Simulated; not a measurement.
# Density-of-states calculation of YTe

The run: density-of-states calculation of YTe (2 atoms in the cell). Method and program: DFT PBE0 form with exact-exchange fraction 0.5, scalar-relativistic, plane waves, PAW, no spin polarisation.

Figures and captions count atoms from 1; the log counts them from 0 in places.

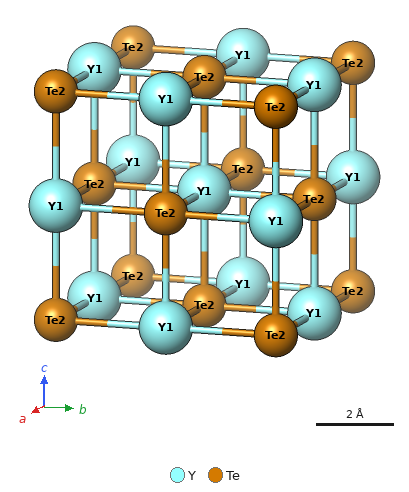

*The input geometry (ball-and-stick view of the cell 4 times as large as that of the calculation, set on its symmetry axes, seen slightly off an axis; atoms are numbered from 1 in the order of the input). An atom can appear more than once, as a periodic image.*

Near neighbours in the periodic cell (some may lie outside the picture): Y has 6 Te at 3.05 Å; Te has 6 Y at 3.05 Å.

Key numbers:

- outcome: converged
- space group (tolerance 0.01 Å): Fm-3m (225)
- electrons treated: 27
- free energy: −10843.3997 eV
- Fermi energy: 12.802 eV
- gap on the k-point mesh: none (metallic)
- pressure: 0.32 GPa
- largest force (length of the vector): under 0.001 eV/Å
- hardware: 4 threads of Arm Neoverse V2, 24 GiB of memory available, shared host
- wall time: 17 s (CPU time 61 s)
- peak memory: 1.8 GiB

Remarks:

Warnings of the run: the exchange loop's threshold is looser than advised for the stress; the SCF threshold is looser than advised for the printed stress.

Input:
```yaml
crystal:
  lattice:
    - [0.0, 3.0474995183, 3.0474995183]
    - [3.0474995183, 0.0, 3.0474995183]
    - [3.0474995183, 3.0474995183, 0.0]
  atoms:
    - { symbol: "Y", position: [0.5, 0.5, 0.5] }
    - { symbol: Te, position: [0.0, 0.0, 0.0] }
basis:
  ecutwfc: 420
  ecutrho_ratio: 4
kpoints:
  mp_grid: { grid: [6, 6, 6] }
hamiltonian:
  xc: { exchange: pbe, correlation: pbe, exx: { coeff: 0.5 } }
scf:
  occupations: { method: gaussian, width: 0.05 }
  n_extra_bands: 9
output:
  forces: true
  stress: true
  eigenvalues: true
  populations: true
  dos: { projected: true, de: 0.02 }
```

Launch command:
```bash
dft run input.yaml --threads 4 --pin off --max-ram 8192MiB --backend cpu --events-out ev --progress --plain --runs-dir out
```

The program's output:
```
Warning: output.stress: scf.convergence.dr2_threshold = 1e-7 eV (the SCF's general default) is looser than the 2e-10 eV advised for a printed stress (1e-10 eV for each atom of the cell: 2). What an SCF threshold leaves in a stress goes as its square root, and in the free energy as the threshold itself, and one threshold admits the most on a small cell: of the crystals measured, under no hybrid functional and no lock of the moments, on runs that ended without the residual-converged pass, on stresses that held no estimate of that error, the worst erred by over 100 MPa in a component at 1e-7 eV an atom and by under 5 at 1e-10. Set scf.convergence.dr2_threshold to 2e-10 eV or tighter. The threshold is an SCF's pass mark: one that does not reach it within its budget of iterations ends unconverged, or closes short of it on a stop that the run arms, and scf.convergence.dr2_threshold's page says what that costs each kind of run
Warning: output.stress: scf.exx.energy_threshold = 1e-6 eV is looser than the 2e-8 eV advised for a stress under a hybrid functional (1e-8 eV for each atom of the cell: 2). Every SCF of the exchange loop can meet its threshold on dr2 while the loop round them stops early: no threshold on dr2 bounds what that leaves in the stress. Set scf.exx.energy_threshold to 2e-8 eV or tighter. The threshold is the loop's pass mark: a loop that does not reach it within its budget of cycles ends unconverged, and scf.exx.energy_threshold's page has the law
scf.n_extra_bands = 9 over 14 filled bands (N_el = 27.0): the run solves 23 bands
Engine: dft, aarch64-unknown-linux-gnu
Pseudopotentials: kind: paw
Pseudopotential: Y, paw, valence charge 11, recommended cutoff 420 eV (normal), Y.paw
Pseudopotential: Te, paw, valence charge 16, recommended cutoff 420 eV (normal), Te.paw
Functional definition: unnamed
  parameter a_1 = 0.5
  exchange = (1 - a_1)*pbe_x + a_1*exact_x
  correlation = pbe_c
Crystal: 2 atoms, lattice volume = 56.606 Å³
Basis set: ecut = 420 eV, 1067 PW (Γ), exchange–correlation on 60×60×60 points (8 copies of the dense FFT grid, shifted against one another)
Bands: 23, of which v1, the nominal top of the filled ones, is band 14 counted from 1 (13 counted from 0)
Symmetry: 48 space group operations
Space group: Fm-3m (ITA 225), of the structure as read, at distance tolerance 3.8e-5 Å
k-points: 16 of 216
Non-local potential: Y, projectors of the file, l = 0: 3, l = 1: 2, l = 2: 2, l = 3: 1
Non-local potential: Te, projectors of the file, l = 0: 2, l = 1: 2, l = 2: 2, l = 3: 2
PAW form: soft (Blöchl's): semilocal exchange-correlation on the pseudo side does not see the compensation charge
PAW frozen core: Y, regenerated for the run's functional, and the local potential with it (the file was generated under x = pbe(κ = 0.804, μ = 0.2195149727645171), c = pbe(β = 0.06672455060314922))
PAW frozen core: Te, regenerated for the run's functional, and the local potential with it (the file was generated under x = pbe(κ = 0.804, μ = 0.2195149727645171), c = pbe(β = 0.06672455060314922))
PAW one-centre angular grid: Y, 590 points (default); XC on 64 Gauss nodes
PAW one-centre angular grid: Te, 590 points (default); XC on 64 Gauss nodes
Initial density: superposition of atomic densities (neutral atoms: chi_scale 0, normalization atom), corrected by the library's trained network
Initial wavefunctions: pseudopotential atomic-orbital guess
Functional: x = pbe(κ = 0.804, μ = 0.2195149727645171), c = pbe(β = 0.06672455060314922), warm-up for x = 0.5 pbe(κ = 0.804, μ = 0.2195149727645171) + 0.5 exact, c = pbe(β = 0.06672455060314922)
SCF iter   1: F=—  HF=-10831.263575 eV  |F-HF|=—  |Δ(HF+E_count)|=         —  Δρ=1.98e-3  dr2=2.52e-3  ethr=1.77e-3  ⟨swp⟩=10.8  Hψ=1694  notcnv=0
preconditioner: auto → none  [insulator: Δε(μ)=0.098 eV  Ē_g=10.318 eV  σ=0.050 eV  W_gap=0.71  n_scr=14 (ndim 8)  ℏωp=14.8 eV  f_vac=0.000  D(μ)=0.86/eV (n_scr^D=0)]
iter 2 solved again at ethr=6.59e-7 eV; its pass at ethr=9.34e-6 eV (dr2=1.78e-4 eV) is discarded
SCF iter   2: F=—  HF=-10831.263076 eV  |F-HF|=—  |Δ(HF+E_count)|=   4.99e-4  Δρ=5.75e-4  dr2=1.78e-4  ethr=6.59e-7  ⟨swp⟩=2.1  Hψ=1457  notcnv=0
SCF iter   3: F=—  HF=-10831.263089 eV  |F-HF|=—  |Δ(HF+E_count)|=   1.34e-5  Δρ=1.76e-4  dr2=1.45e-5  ethr=6.58e-7  ⟨swp⟩=3.0  Hψ=650  notcnv=0
SCF iter   4: F=—  HF=-10831.263094 eV  |F-HF|=—  |Δ(HF+E_count)|=   4.64e-6  Δρ=6.59e-5  dr2=1.75e-6  ethr=5.36e-8  ⟨swp⟩=3.1  Hψ=730  notcnv=0
SCF iter   5: F=—  HF=-10831.263095 eV  |F-HF|=—  |Δ(HF+E_count)|=   1.36e-6  Δρ=1.35e-5  dr2=4.91e-8  ethr=6.50e-9  ⟨swp⟩=3.0  Hψ=663  notcnv=0
SCF iter   6: F=-10831.263095 eV  HF=-10831.263095 eV  |F-HF|=4.22e-10  |Δ(HF+E_count)|=   8.15e-8  Δρ=1.23e-6  dr2=4.60e-10  ethr=1.82e-10  ⟨swp⟩=3.1  Hψ=703  notcnv=0
SCF 1 converged in 6 iterations: F = -10831.263095 eV  dr2 = 4.60e-10
  greatest PAW one-centre occupation: 0.998 electrons in one spin orbital (limit 2), on the Te atom at site 1 (counted from 0), in its partial waves of l = 2
Initial density: handed on by an earlier stage of this run
Initial wavefunctions: those handed on with the density
Functional: x = 0.5 pbe(κ = 0.804, μ = 0.2195149727645171) + 0.5 exact, c = pbe(β = 0.06672455060314922)
Frozen-core exchange: fock
iter 1 solved again at ethr=2.77e-4 eV; its pass at ethr=1.00e-1 eV (dr2=7.48e-2 eV) is discarded
SCF iter   1: F=—  HF=-10843.397372 eV  |F-HF|=—  |Δ(HF+E_count)|=         —  Δρ=8.35e-3  dr2=9.01e-2  ethr=2.77e-4  ⟨swp⟩=4.1  Hψ=1703  notcnv=0
preconditioner: auto → none  [insulator: Δε(μ)=0.684 eV  Ē_g=12.247 eV  σ=0.050 eV  W_gap=0.75  n_scr=14 (ndim 8)  ℏωp=13.1 eV  f_vac=0.000  D(μ)=0.67/eV (n_scr^D=0)]
SCF iter   2: F=—  HF=-10843.359792 eV  |F-HF|=—  |Δ(HF+E_count)|=   3.76e-2  Δρ=2.77e-3  dr2=1.14e-2  ethr=2.77e-4  ⟨swp⟩=3.0  Hψ=938  notcnv=0
SCF iter   3: F=—  HF=-10843.358564 eV  |F-HF|=—  |Δ(HF+E_count)|=   1.23e-3  Δρ=1.14e-3  dr2=8.50e-3  ethr=1.05e-5  ⟨swp⟩=2.9  Hψ=634  notcnv=0
SCF iter   4: F=—  HF=-10843.358450 eV  |F-HF|=—  |Δ(HF+E_count)|=   1.14e-4  Δρ=1.53e-4  dr2=8.07e-3  ethr=1.09e-6  ⟨swp⟩=3.0  Hψ=665  notcnv=0
SCF iter   5: F=—  HF=-10843.358448 eV  |F-HF|=—  |Δ(HF+E_count)|=   1.87e-6  Δρ=2.49e-5  dr2=1.04e-7  ethr=1.85e-8  ⟨swp⟩=3.8  Hψ=940  notcnv=0
SCF iter   6: F=-10843.358448 eV  HF=-10843.358448 eV  |F-HF|=1.14e-7  |Δ(HF+E_count)|=   2.44e-8  Δρ=1.92e-6  dr2=7.95e-10  ethr=3.85e-10  ⟨swp⟩=3.8  Hψ=927  notcnv=0
SCF 2 converged in 6 iterations: F = -10843.358448 eV  dr2 = 7.95e-10
hybrid outer 1: dexx = +3.254e-2 eV, tail = 1.97e-2 eV
Frozen-core exchange: fock
SCF iter   1: F=—  HF=-10843.398605 eV  |F-HF|=—  |Δ(HF+E_count)|=         —  Δρ=1.40e-3  dr2=2.60e-3  ethr=3.66e-4  ⟨swp⟩=3.1  Hψ=788  notcnv=0
preconditioner: auto → none  [insulator: Δε(μ)=0.704 eV  Ē_g=12.157 eV  σ=0.050 eV  W_gap=0.75  n_scr=14 (ndim 8)  ℏωp=13.1 eV  f_vac=0.000  D(μ)=0.67/eV (n_scr^D=0)]
SCF iter   2: F=—  HF=-10843.397716 eV  |F-HF|=—  |Δ(HF+E_count)|=   8.88e-4  Δρ=2.29e-4  dr2=4.85e-4  ethr=7.19e-6  ⟨swp⟩=3.1  Hψ=675  notcnv=0
SCF iter   3: F=—  HF=-10843.397717 eV  |F-HF|=—  |Δ(HF+E_count)|=   7.06e-7  Δρ=7.58e-5  dr2=4.65e-4  ethr=5.27e-8  ⟨swp⟩=4.0  Hψ=1020  notcnv=0
SCF iter   4: F=—  HF=-10843.397716 eV  |F-HF|=—  |Δ(HF+E_count)|=   1.10e-6  Δρ=3.27e-5  dr2=2.08e-7  ethr=6.54e-9  ⟨swp⟩=3.1  Hψ=841  notcnv=0
SCF iter   5: F=—  HF=-10843.397716 eV  |F-HF|=—  |Δ(HF+E_count)|=   1.38e-7  Δρ=4.34e-6  dr2=9.25e-9  ethr=7.70e-10  ⟨swp⟩=3.1  Hψ=852  notcnv=0
SCF iter   6: F=-10843.397716 eV  HF=-10843.397716 eV  |F-HF|=1.78e-9  |Δ(HF+E_count)|=   6.70e-9  Δρ=1.53e-6  dr2=1.17e-9  ethr=3.42e-11  ⟨swp⟩=3.2  Hψ=929  notcnv=0  defer=1
SCF 3 converged in 6 iterations: F = -10843.397716 eV  dr2 = 1.17e-9
  Residual-converged pass: ⟨swp⟩=2.2  Hψ=546  notcnv=0  max |occ|·‖R‖ = 2.4e-6 eV (tolerance 2.4e-6 eV)  dr2=1.14e-9  dr2_onsite=1.21e-9  max |Δocc| = 5.7e-91
hybrid outer 2: dexx = +1.504e-3 eV, tail = 9.17e-4 eV, Δε = 8.75e-2 eV (about 2.52e-2 eV left of the loop's levels)
Frozen-core exchange: fock
SCF iter   1: F=—  HF=-10843.399606 eV  |F-HF|=—  |Δ(HF+E_count)|=         —  Δρ=3.19e-4  dr2=1.17e-4  ethr=1.70e-5  ⟨swp⟩=3.3  Hψ=797  notcnv=0
preconditioner: auto → none  [insulator: Δε(μ)=0.702 eV  Ē_g=12.146 eV  σ=0.050 eV  W_gap=0.75  n_scr=14 (ndim 8)  ℏωp=13.1 eV  f_vac=0.000  D(μ)=0.67/eV (n_scr^D=0)]
SCF iter   2: F=—  HF=-10843.399567 eV  |F-HF|=—  |Δ(HF+E_count)|=   3.86e-5  Δρ=1.62e-5  dr2=2.61e-5  ethr=3.02e-7  ⟨swp⟩=3.0  Hψ=648  notcnv=0
SCF iter   3: F=-10843.399673 eV  HF=-10843.399676 eV  |F-HF|=3.59e-6  |Δ(HF+E_count)|=   1.09e-4  Δρ=8.73e-5  dr2=6.99e-6  ethr=2.98e-10  ⟨swp⟩=5.1  Hψ=1378  notcnv=0
SCF 4 stopped early in 3 iterations: F = -10843.399673 eV  dr2 = 6.99e-6
hybrid outer 3: dexx = +1.335e-4 eV, tail = 5.72e-5 eV, Δε = 2.45e-2 eV (about 3.54e-3 eV left of the loop's levels)
Frozen-core exchange: fock
SCF iter   1: F=—  HF=-10843.399331 eV  |F-HF|=—  |Δ(HF+E_count)|=         —  Δρ=5.21e-5  dr2=2.04e-5  ethr=2.76e-7  ⟨swp⟩=3.6  Hψ=782  notcnv=0
preconditioner: auto → none  [insulator: Δε(μ)=0.701 eV  Ē_g=12.144 eV  σ=0.050 eV  W_gap=0.75  n_scr=14 (ndim 8)  ℏωp=13.1 eV  f_vac=0.000  D(μ)=0.67/eV (n_scr^D=0)]
SCF iter   2: F=—  HF=-10843.399330 eV  |F-HF|=—  |Δ(HF+E_count)|=   1.17e-6  Δρ=2.37e-5  dr2=1.85e-5  ethr=9.40e-9  ⟨swp⟩=3.0  Hψ=651  notcnv=0
SCF iter   3: F=—  HF=-10843.399674 eV  |F-HF|=—  |Δ(HF+E_count)|=   3.44e-4  Δρ=3.08e-5  dr2=1.30e-6  ethr=2.58e-10  ⟨swp⟩=4.2  Hψ=1044  notcnv=0
SCF iter   4: F=—  HF=-10843.399673 eV  |F-HF|=—  |Δ(HF+E_count)|=   4.59e-7  Δρ=3.89e-6  dr2=2.43e-7  ethr=2.58e-10  ⟨swp⟩=4.0  Hψ=879  notcnv=0
SCF iter   5: F=—  HF=-10843.399673 eV  |F-HF|=—  |Δ(HF+E_count)|=   2.33e-9  Δρ=4.97e-7  dr2=2.41e-7  ethr=1.80e-11  ⟨swp⟩=3.0  Hψ=798  notcnv=0
SCF iter   6: F=—  HF=-10843.399674 eV  |F-HF|=—  |Δ(HF+E_count)|=   1.25e-6  Δρ=7.71e-6  dr2=7.89e-8  ethr=1.00e-12  ⟨swp⟩=5.1  Hψ=1118  notcnv=0
SCF iter   7: F=-10843.399674 eV  HF=-10843.399674 eV  |F-HF|=2.06e-10  |Δ(HF+E_count)|=   2.72e-8  Δρ=5.80e-7  dr2=1.27e-8  ethr=1.00e-12  ⟨swp⟩=5.0  Hψ=1017  notcnv=0
SCF 5 converged in 7 iterations: F = -10843.399674 eV  dr2 = 1.27e-8
  Residual-converged pass: ⟨swp⟩=1.3  Hψ=376  notcnv=0  max |occ|·‖R‖ = 2.0e-6 eV (tolerance 2.4e-6 eV)  dr2=1.27e-8  dr2_onsite=5.96e-11  max |Δocc| = 1.6e-93
```

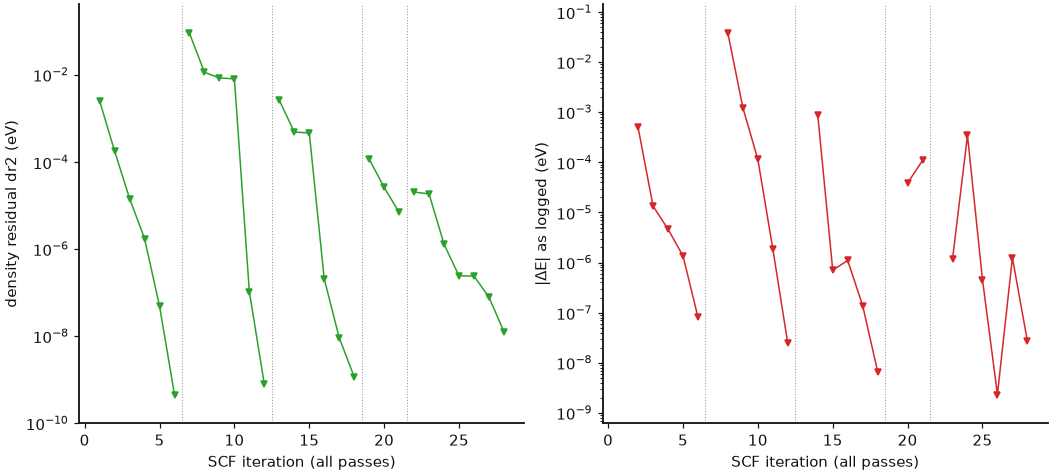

*Convergence of the self-consistent field: density residual dr2 and size of the energy change against the SCF iteration. The run starts with a semilocal functional; after that each stretch between dotted lines is one SCF of the hybrid functional between two exact rebuilds of the exchange operator by the outer loop. Early passes are stopped at a loose threshold.*

The 5 passes take 3 to 7 iterations each, 28 in all.

```
hybrid outer 4: dexx = +2.232e-7 eV, tail = 2.70e-8 eV, Δε = 3.44e-3 eV (about 4.78e-4 eV left of the loop's levels)
hybrid SCF converged: 4 outer / 22 inner (+6 warm-up), last move |dexx| = 2.23e-7 eV, tail = 2.70e-8 eV
Stability not checked: this state was not tested for a lower state beside it, because the functional holds exact exchange (a hybrid, or Hartree-Fock), whose exchange loop this test does not read (fock_operator; see scf.lower_state_search)
Free energy (F): -10843.399674 eV
Frozen-core exchange: fock
Harris-Foulkes:  -10843.399674 eV  (|F-HF|=2.06e-10)
Internal energy: -10843.398842 eV  (E = F + TS)
E sigma→0 (E₀):  -10843.399258 eV
Entropy (-TS):   -0.000832 eV (-0.416 meV/atom)
Fermi energy:    12.801847 eV
--- Per-component energies (eV) ---
  E_band       = -455.196728
  E_kinetic    = 485.831396
  E_local      = -1729.369943  (includes V_loc(G=0)·N_el)
  E_nonlocal   = -262.493181
  E_hartree    = 958.372731
  E_xc         = -162.512012
  E_vxc        = -166.434912  (∫ρ·V_xc dr)
  E_exx        = -167.083458  (= α·E_x^exact, valence–valence)
  E_paw        = -7470.154904  (= ΣΔE_a)
  E_vpaw       = -365.308813  (= ΣTr[D̂ρ^β])
  E_aug_tail   = -0.000209  (compensation charges beyond the density's cutoff)
  E_ewald      = -2494.929721
  E_core_change = -1.059541  (= ΣΔE_core)
  E_smearing   = -0.000832  (= −TS)
  E_closure    = 0.000000  (closes the sum)
  Σ components = -10843.399674   (vs F -10843.399674, Δ=-1.82e-12)
--- Forces (eV/Å), atoms counted from 1 ---
  atom   1  Y      0.00000000     0.00000000    -0.00000000
  atom   2  Te    -0.00000000     0.00000000     0.00000000
  max |Σ_I F_I| component: 2.48e-29 eV/Å
--- Stress (GPa, compression-positive) ---
        0.315715      -0.000000       0.000000
       -0.000000       0.315715       0.000000
       -0.000000       0.000000       0.315715
  P = ⅓ Tr σ = 0.3157 GPa (3.157 kbar)
--- Band table (eV; the first three rows and the last of 16) ---
  k-point 0: bands = ["-39.0798", "-31.7926", "-31.7926", "-31.7715", "-31.7715", "-31.7715", "-16.3663", "-16.3663", "-16.3663", "-4.7808", "8.5980", "8.5980", "8.5980", "12.2882", "12.2882", "12.2882", "14.1349", "14.1349", "15.4174", "18.9101", "25.0839", "25.0839", "25.0839"]
  k-point 1: bands = ["-39.0765", "-31.7926", "-31.7926", "-31.7711", "-31.7710", "-31.7710", "-16.4212", "-16.3657", "-16.3657", "-4.4644", "6.7502", "7.7430", "7.7430", "12.7780", "13.5276", "13.5276", "15.4269", "15.4269", "16.9915", "20.0479", "22.4873", "23.1792", "23.1792"]
  k-point 2: bands = ["-39.0713", "-31.7927", "-31.7927", "-31.7705", "-31.7701", "-31.7701", "-16.5318", "-16.3676", "-16.3676", "-3.7333", "4.3857", "6.6512", "6.6512", "13.9078", "14.8879", "14.8879", "17.6434", "17.8582", "17.8582", "20.7032", "20.7032", "21.3487", "23.6881"]
  k-point 15: bands = ["-39.0653", "-31.7917", "-31.7888", "-31.7711", "-31.7692", "-31.7682", "-16.5111", "-16.4595", "-16.4299", "-3.4879", "5.0279", "5.9429", "5.9685", "11.7705", "15.4380", "15.8157", "16.9299", "17.0258", "18.7477", "21.2649", "22.0635", "22.8905", "24.4422"]
--- Löwdin populations: 2 sites ---
  site symbol       q [e]
     0      Y     10.6783
     1     Te     16.2103
  spilling = 0.004126 (of n_electrons = 27.000000)
```

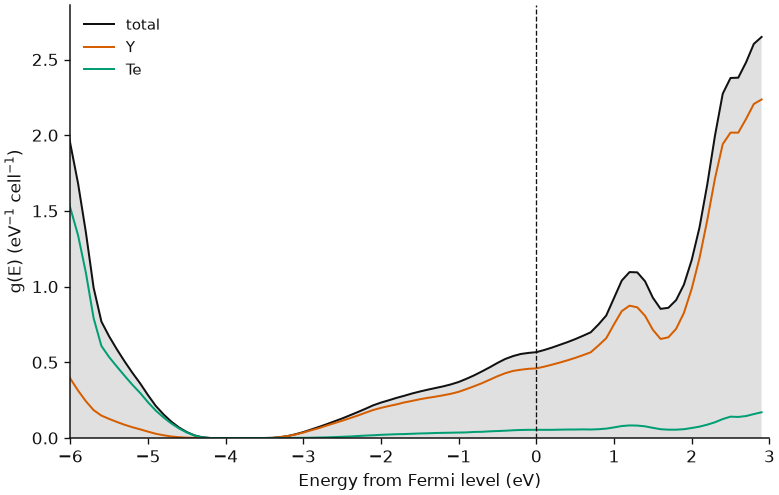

*Density of states (projected on Löwdin-orthogonalised atomic shells), with energies from the Fermi level.*

There are states at the Fermi level: a metal at this level of theory.
